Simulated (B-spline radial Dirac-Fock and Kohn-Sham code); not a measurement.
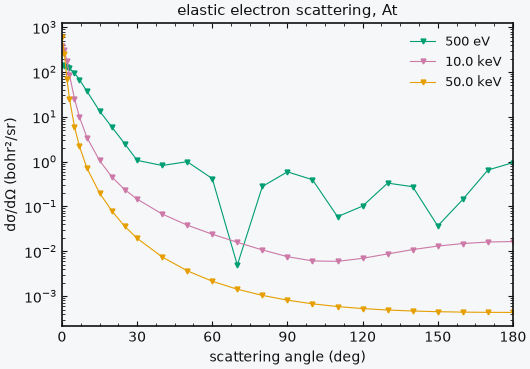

Figure. Differential cross section for elastic electron scattering against angle at 500 eV, 10.0 keV and 50.0 keV, computed at the marked angles. It refers to atomic At. Level of theory: Dirac partial waves in the static Dirac–Fock field with Furness–McCarthy exchange, no polarisation or absorption; calculated with a radial B-spline solver.

What can be read from it?

At 500 eV the cross section is 140 bohr²/sr at 0°, 0.59 at 90° and 0.95 at 180°, with minima near 40°, 70°, 110° and 150°; the integral is 16.7 bohr². At 10.0 keV the cross section is 380 bohr²/sr at 0°, 0.0076 at 90° and 0.016 at 180°, with a minimum near 110°; the integral is 3.60 bohr². At 50.0 keV the cross section is 600 bohr²/sr at 0°, 8.1 × 10⁻⁴ at 90° and 4.3 × 10⁻⁴ at 180°, without a marked minimum on this grid; the integral is 1.38 bohr².
